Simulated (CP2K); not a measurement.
**CH4ClFOSi (SMILES C[Si](O)(F)Cl) at PM6**

Aim: the vertical singlet–triplet gap of CH4ClFOSi at PM6, from 2 runs. 

The calculation is run with CP2K 2026.2.

7 further runs of the same task are left out: 2 that didn't finish, 5 set aside as unsound or not needed. Runs told in other sessions of the task aren't counted.

## 1. Starting point

CH4ClFOSi has 9 atoms, charge 0, and is taken as a singlet. As SMILES, `C[Si](O)(F)Cl`. Geometry: relaxed at PBE0-D4/def2-TZVP. This is one conformer, not always the lowest.

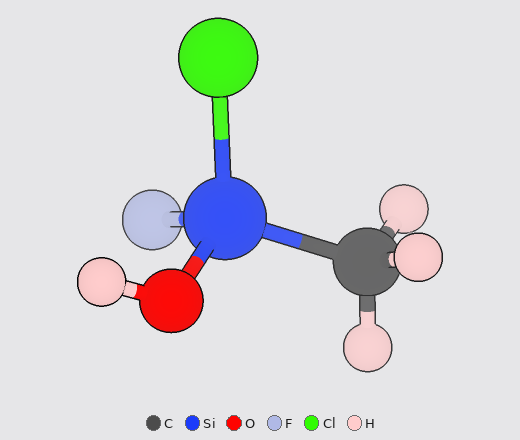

The structure, seen from a chosen angle (carbon dark grey, silicon blue, oxygen red, fluorine light blue, chlorine green, hydrogen pink).

## 2. A single-point energy at PM6

qs.inp reads:

```
&GLOBAL
   PROJECT_NAME qs
   RUN_TYPE ENERGY
   PRINT_LEVEL MEDIUM
&END

&FORCE_EVAL
   METHOD Quickstep
   &DFT
      CHARGE 0
      MULTIPLICITY 1
      &QS
         METHOD PM6
         EPS_DEFAULT 1.0E-10
         &SE
            &COULOMB
               CUTOFF [angstrom] 50
               RC_RANGE [angstrom] 0
            &END
            &EXCHANGE
               CUTOFF [angstrom] 50
               RC_RANGE [angstrom] 0
            &END
         &END
      &END
      &POISSON
         PERIODIC NONE
         POISSON_SOLVER ANALYTIC
      &END
      &SCF
         SCF_GUESS ATOMIC
         EPS_SCF 1.0E-06
         MAX_SCF 100
         ADDED_MOS 8
         &DIAGONALIZATION
            ALGORITHM STANDARD
         &END
         &MIXING
            METHOD DIRECT_P_MIXING
            ALPHA 0.4
         &END
      &END
      &PRINT
         &MOMENTS
            PERIODIC F
            REFERENCE COM
            MAX_MOMENT 1
         &END
         &MO ON
            ENERGIES T
            OCCUPATION_NUMBERS T
            NDIGITS 6
            &EACH
               QS_SCF 0
            &END
            ADD_LAST NUMERIC
         &END
         &HIRSHFELD OFF
         &END
      &END
   &END
   &SUBSYS
      &CELL
         ABC [angstrom] 19.7 19.3 18.9
         PERIODIC NONE
      &END
      &COORD
         SCALED T
         C    0.44132234   0.46703627   0.53611905
         Si   0.52780457   0.48760622   0.50700794
         O    0.55251523   0.43035233   0.44962698
         F    0.57815990   0.48822280   0.57283862
         Cl   0.53430711   0.58496891   0.46430423
         H    0.40623604   0.46893782   0.49147884
         H    0.42437310   0.50399482   0.57609259
         H    0.43982995   0.41503109   0.55888095
         H    0.59376396   0.43805181   0.42390741
      &END
   &END
&END
```

Run with:

```bash
$ OMP_NUM_THREADS=1 cp2k.psmp qs.inp > qs.out
```

The program printed:

```text
CP2K| version string:                                       CP2K version 2026.2
[...]
 GLOBAL| Method name                                                        CP2K
[...]
 GLOBAL| Run type                                                         ENERGY
[...]
                             - Atoms:                                          9
[...]
                             - Spherical basis functions:                     34
[...]
 Number of electrons:                                                         32
[...]
     1 P_Mix/Diag. 0.40E+00    0.0     0.72873603       -40.8677549993 -4.09E+01
[...]
    17 DIIS/Diag.  0.14E-06    0.0     0.00000038       -46.7556840620 -5.33E-12
  *** SCF run converged in    17 steps ***
  Core-core repulsion energy [eV]:                           2146.97192206408135
  Core Hamiltonian energy [eV]:                             -2114.56958443996109
  Two-electron integral energy [eV]:                        -2609.37840822102453
  Electronic energy [eV]:                                   -3419.25878855047358
  Total energy [eV]:                                        -1272.28686648639200
  Atomic reference energy [eV]:                              1262.61900471898230
  Heat of formation [kcal/mol]:                              -222.94620638352632
[...]
 SE_DIPOLE| Moment [Debye]          0.31629057       0.79436959       0.92378893
 SE_DIPOLE| Derivative [a.u.]       0.00000000       0.00000000       0.00000000
 ENERGY| Total FORCE_EVAL ( QS ) energy [hartree]            -46.755684061979373
[...]
```

Run time: 0.95 s. Hardware: 1 thread of Intel Xeon Platinum 8488C (Sapphire Rapids), shared host; peak memory 0.19 GiB.

## 3. The triplet, same level

molecule.inp reads:

```
&GLOBAL
   PROJECT_NAME molecule
   RUN_TYPE ENERGY
   PRINT_LEVEL MEDIUM
&END

&FORCE_EVAL
   METHOD Quickstep
   &DFT
      MULTIPLICITY 3
      UKS T
      &QS
         METHOD PM6
         EPS_DEFAULT 1.0E-10
         &SE
            &COULOMB
               CUTOFF [angstrom] 50
               RC_RANGE [angstrom] 0
            &END
            &EXCHANGE
               CUTOFF [angstrom] 50
               RC_RANGE [angstrom] 0
            &END
         &END
      &END
      ! no periodic images
      &POISSON
         PERIODIC NONE
         POISSON_SOLVER ANALYTIC
      &END
      &SCF
         SCF_GUESS ATOMIC
         EPS_SCF 1.0E-06
         MAX_SCF 100
         ADDED_MOS 8
         &DIAGONALIZATION
            ALGORITHM STANDARD
         &END
         &MIXING
            METHOD DIRECT_P_MIXING
            ALPHA 0.4
         &END
      &END
      ! extra output
      &PRINT
         &MOMENTS
            PERIODIC F
            REFERENCE COM
            MAX_MOMENT 1
         &END
         &MO ON
            ENERGIES T
            OCCUPATION_NUMBERS T
            NDIGITS 6
            &EACH
               QS_SCF 0
            &END
            ADD_LAST NUMERIC
         &END
         &HIRSHFELD OFF
         &END
      &END
   &END
   &SUBSYS
      &CELL
         ABC 19.7 19.3 18.9
         PERIODIC NONE
      &END
      &COORD
         SCALED T
         C    0.44132234   0.46703627   0.53611905
         Si   0.52780457   0.48760622   0.50700794
         O    0.55251523   0.43035233   0.44962698
         F    0.57815990   0.48822280   0.57283862
         Cl   0.53430711   0.58496891   0.46430423
         H    0.40623604   0.46893782   0.49147884
         H    0.42437310   0.50399482   0.57609259
         H    0.43982995   0.41503109   0.55888095
         H    0.59376396   0.43805181   0.42390741
      &END
   &END
&END
```

Run with:

```bash
$ OMP_NUM_THREADS=1 cp2k.psmp -i molecule.inp -o molecule.out
```

The program printed:

```text
CP2K| version string:                                       CP2K version 2026.2
[...]
 GLOBAL| Method name                                                        CP2K
[...]
 GLOBAL| Run type                                                         ENERGY
[...]
                             - Atoms:                                          9
[...]
                             - Spherical basis functions:                     34
[...]
 Number of electrons:                                                         17
[...]
     1 P_Mix/Diag. 0.40E+00    0.0     0.46994219       -40.8677549993 -4.09E+01
[...]
    38 DIIS/Diag.  0.49E-06    0.0     0.00000075       -46.5503033073 -1.06E-11
  *** SCF run converged in    38 steps ***
  Core-core repulsion energy [eV]:                           2146.97192206408135
  Core Hamiltonian energy [eV]:                             -2108.56771988618721
  Two-electron integral energy [eV]:                        -2610.20474822370170
  Electronic energy [eV]:                                   -3413.67009399803783
  Total energy [eV]:                                        -1266.69817193395670
  Atomic reference energy [eV]:                              1262.61900471898230
  Heat of formation [kcal/mol]:                               -94.06783812821057
[...]
 SE_DIPOLE| Moment [Debye]          3.78040670       1.79063020      -0.38664257
 SE_DIPOLE| Derivative [a.u.]       0.00000000       0.00000000       0.00000000
 ENERGY| Total FORCE_EVAL ( QS ) energy [hartree]            -46.550303307296119
[...]
```

Wall time 1.1 s (1 thread of Intel Xeon Platinum 8488C (Sapphire Rapids), shared host); peak memory 0.19 GiB.

## 4. Results

At PM6:

| quantity | value |
| --- | --- |
| singlet: total energy | -46.75568 Eh |
| singlet: dipole moment | 1.26 D |
| singlet: HOMO energy | -11.19 eV |
| singlet: LUMO energy | 0.22 eV |
| singlet: HOMO–LUMO gap | 11.41 eV |
| singlet: heat of formation | -222.9 kcal/mol |
| triplet: total energy | -46.55030 Eh |
| triplet: dipole moment | 4.20 D |
| triplet: HOMO energy (highest over α and β) | -5.46 eV |
| triplet: LUMO energy (lowest over α and β) | -4.82 eV |
| triplet: heat of formation | -94.1 kcal/mol |
| vertical energy of the triplet above the singlet | 5.589 eV |

At this shape the triplet lies 5.59 eV (539 kJ/mol) above the singlet.
